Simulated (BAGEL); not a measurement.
# PBE0/def2-SVP (density fitting with qzvpp-jkfit) run of CH3GaOS (SMILES C1[O][GaH][S]1)

What is the energy change on altering one bond length of CH3GaOS at PBE0/def2-SVP (density fitting with qzvpp-jkfit)? 

The calculation is run with BAGEL 1.2.2.

2 further runs of the same task are left out: 1 that didn't finish, 1 set aside as unsound or not needed.

## Step 1: The structure to begin with

CH3GaOS: 7 atoms, total charge 0, spin state singlet. SMILES: `C1[O][GaH][S]1`. Geometry: a GFN2-xTB relaxation, a rough one for these elements and not checked as a minimum.

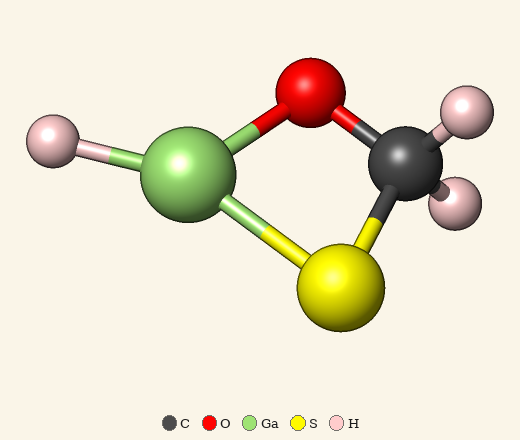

Viewed from a chosen angle; carbon dark grey, oxygen red, gallium green, sulfur yellow, hydrogen pink.

## Step 2: The energy at PBE0/def2-SVP (density fitting with qzvpp-jkfit)

Input file input.json:

```json
{ "bagel": [

{
  "title": "molecule",
  "basis": "svp",
  "df_basis": "qzvpp-jkfit",
  "angstrom": true,
  "geometry": [
    { "atom": "C", "xyz": [   -0.474710,    0.871300,   -0.024820 ] },
    { "atom": "O", "xyz": [    0.359220,    0.273330,    0.917600 ] },
    { "atom": "Ga", "xyz": [    0.692760,   -1.273530,    0.030880 ] },
    { "atom": "S", "xyz": [   -0.657440,   -0.310010,   -1.454600 ] },
    { "atom": "H", "xyz": [   -0.045860,    1.801290,   -0.405900 ] },
    { "atom": "H", "xyz": [   -1.467990,    1.063240,    0.387140 ] },
    { "atom": "H", "xyz": [    1.594020,   -2.425610,    0.549700 ] }
  ]
},
{
  "title": "ks",
  "xc_func": "pbe0"
},
{
  "title": "print",
  "file": "orbitals.molden",
  "orbitals": true
}

]}
```

Command:

```bash
$ BAGEL_NUM_THREADS=1 BAGEL input.json > input.out
```

What it wrote:

```text
* using 1 threads per process

  ===============================================================
  ===============================================================

  *** Geometry ***

  { "atom" : "C", "xyz" : [     -0.897072,      1.646518,     -0.046903 ] },
  { "atom" : "O", "xyz" : [      0.678827,      0.516519,      1.734013 ] },
  { "atom" : "Ga", "xyz" : [      1.309127,     -2.406623,      0.058355 ] },
  { "atom" : "S", "xyz" : [     -1.242382,     -0.585834,     -2.748796 ] },
  { "atom" : "H", "xyz" : [     -0.086663,      3.403945,     -0.767040 ] },
  { "atom" : "H", "xyz" : [     -2.774099,      2.009232,      0.731589 ] },
  { "atom" : "H", "xyz" : [      3.012261,     -4.583739,      1.038782 ] },

  Number of auxiliary basis functions:      600

  Since a DF basis is specified, we compute 2- and 3-index integrals:
    o Being stored without compression. Storage requirement is 0.042 GB

  Number of basis functions:       93
  Number of electrons      :       64

    * METHOD: MOLECULE                             0.39

  *** Kohn-Sham DFT ***

    * Removing 13199 points whose weight is below 1.00e-10
    * Grid points: 91143

  === Nuclear Repulsion ===
   344.3601384081

       - DIIS with orbital gradients will be used.

  === KS iteration (pbe0 / svp) ===
      0      -2369.83882673          0.12798632           0.52
      1      -2123.42077532          0.23077375           0.49
      2      -2209.65528179          0.16837771           0.50
      3      -2400.41840839          0.18083316           0.49
      4      -2425.70119772          0.09789474           0.50
      5      -2428.81236824          0.10071938           0.49
      6      -2436.70584574          0.02823099           0.49
      7      -2437.00547263          0.02009771           0.50
      8      -2437.14244174          0.01182652           0.50
      9      -2437.21293975          0.00401824           0.50
     10      -2437.22776020          0.00095022           0.50
     11      -2437.22852233          0.00020245           0.49
     12      -2437.22854097          0.00010905           0.49
     13      -2437.22854896          0.00001298           0.49
     14      -2437.22854906          0.00000366           0.49
     15      -2437.22854906          0.00000194           0.49
     16      -2437.22854907          0.00000064           0.50
     17      -2437.22854907          0.00000031           0.50
     18      -2437.22854907          0.00000009           0.49
     19      -2437.22854907          0.00000006           0.50
     20      -2437.22854907          0.00000002           0.50
     21      -2437.22854907          0.00000000           0.50
    * SCF iteration converged.

    * Permanent dipole moment:
           (   -0.247582,     0.427086,    -0.012265) a.u.

    * METHOD: KS                                  11.32

    * METHOD: PRINT                                0.01

  ===============================================================
```

Run time: 12 s. Hardware: 1 thread of Arm Neoverse V2, shared host; peak memory 0.45 GiB.

## Step 3: The distorted shape at the same level

Input file calc.json:

```json
{ "bagel" : [

{
  "title" : "molecule",
  "basis" : "svp",
  "df_basis" : "qzvpp-jkfit",
  "angstrom" : "true",
  "geometry" : [
    { "atom" : "C", "xyz" : [       0.319940,       0.717743,      -0.354399 ] },
    { "atom" : "O", "xyz" : [       1.153870,       0.119773,       0.588021 ] },
    { "atom" : "Ga", "xyz" : [       1.487410,      -1.427087,      -0.298699 ] },
    { "atom" : "S", "xyz" : [       0.137210,      -0.463567,      -1.784179 ] },
    { "atom" : "H", "xyz" : [       0.748790,       1.647733,      -0.735479 ] },
    { "atom" : "H", "xyz" : [      -1.467990,       1.063240,       0.387140 ] },
    { "atom" : "H", "xyz" : [       2.388670,      -2.579167,       0.220121 ] }
  ]
},

{
  "title" : "ks",
  "xc_func" : "pbe0"
},

{
  "title" : "print",
  "file" : "orbitals.molden",
  "orbitals" : "true"
}

]}
```

Command:

```bash
$ BAGEL_NUM_THREADS=1 BAGEL calc.json > calc.out
```

What it wrote:

```text
* using 1 threads per process

  ===============================================================
  ===============================================================

  *** Geometry ***

  { "atom" : "C", "xyz" : [      0.604599,      1.356338,     -0.669717 ] },
  { "atom" : "O", "xyz" : [      2.180498,      0.226338,      1.111199 ] },
  { "atom" : "Ga", "xyz" : [      2.810798,     -2.696804,     -0.564459 ] },
  { "atom" : "S", "xyz" : [      0.259289,     -0.876015,     -3.371610 ] },
  { "atom" : "H", "xyz" : [      1.415008,      3.113764,     -1.389854 ] },
  { "atom" : "H", "xyz" : [     -2.774099,      2.009232,      0.731589 ] },
  { "atom" : "H", "xyz" : [      4.513932,     -4.873919,      0.415968 ] },

  Number of auxiliary basis functions:      600

  Since a DF basis is specified, we compute 2- and 3-index integrals:
    o Being stored without compression. Storage requirement is 0.042 GB

  Number of basis functions:       93
  Number of electrons      :       64

    * METHOD: MOLECULE                             0.41

  *** Kohn-Sham DFT ***

    * Removing 12398 points whose weight is below 1.00e-10
    * Grid points: 91944

  === Nuclear Repulsion ===
   340.7367271071

       - DIIS with orbital gradients will be used.

  === KS iteration (pbe0 / svp) ===
      0      -2370.42759889          0.12695019           0.50
      1      -2129.95884413          0.23014800           0.48
      2      -2212.49693152          0.16807000           0.48
      3      -2392.43061345          0.16133406           0.48
      4      -2419.01125510          0.10731611           0.48
      5      -2425.88722426          0.12153772           0.48
      6      -2436.04883001          0.03225449           0.49
      7      -2435.93917951          0.04345547           0.49
      8      -2436.48602437          0.02577684           0.48
      9      -2437.09763282          0.00362911           0.48
     10      -2437.10842417          0.00217368           0.49
     11      -2437.11168019          0.00057102           0.49
     12      -2437.11194844          0.00016140           0.50
     13      -2437.11195952          0.00012102           0.51
     14      -2437.11196937          0.00002625           0.50
     15      -2437.11196991          0.00000705           0.51
     16      -2437.11196995          0.00000282           0.49
     17      -2437.11196996          0.00000132           0.49
     18      -2437.11196996          0.00000046           0.49
     19      -2437.11196996          0.00000017           0.49
     20      -2437.11196996          0.00000009           0.49
     21      -2437.11196996          0.00000004           0.50
     22      -2437.11196996          0.00000001           0.51
    * SCF iteration converged.

    * Permanent dipole moment:
           (   -0.806286,     0.785410,     0.215780) a.u.

    * METHOD: KS                                  11.65

    * METHOD: PRINT                                0.01

  ===============================================================
```

Run time: 12 s. Hardware: 1 thread of Arm Neoverse V2, shared host; peak memory 0.45 GiB.

## Step 4: Summary of results

Level: PBE0/def2-SVP (density fitting with qzvpp-jkfit).

```
                                                         quantity           value
                                        first shape: total energy  -2437.22855 Eh
                                       first shape: dipole moment          1.26 D
                                         first shape: HOMO energy        -7.11 eV
                                         first shape: LUMO energy        -1.02 eV
                                       first shape: HOMO–LUMO gap         6.09 eV
                                    distorted shape: total energy  -2437.11197 Eh
                                   distorted shape: dipole moment          2.91 D
                                     distorted shape: HOMO energy        -6.74 eV
                                     distorted shape: LUMO energy        -1.81 eV
                                   distorted shape: HOMO–LUMO gap         4.93 eV
energy change with the C1–H6 bond stretched from 1.092 to 1.966 Å        3.172 eV
```

**Reading.** With the C1–H6 bond stretched from 1.092 to 1.966 Å the energy rises by 3.17 eV (306 kJ/mol). The first shape isn't relaxed at this level, so the change isn't measured from a minimum.
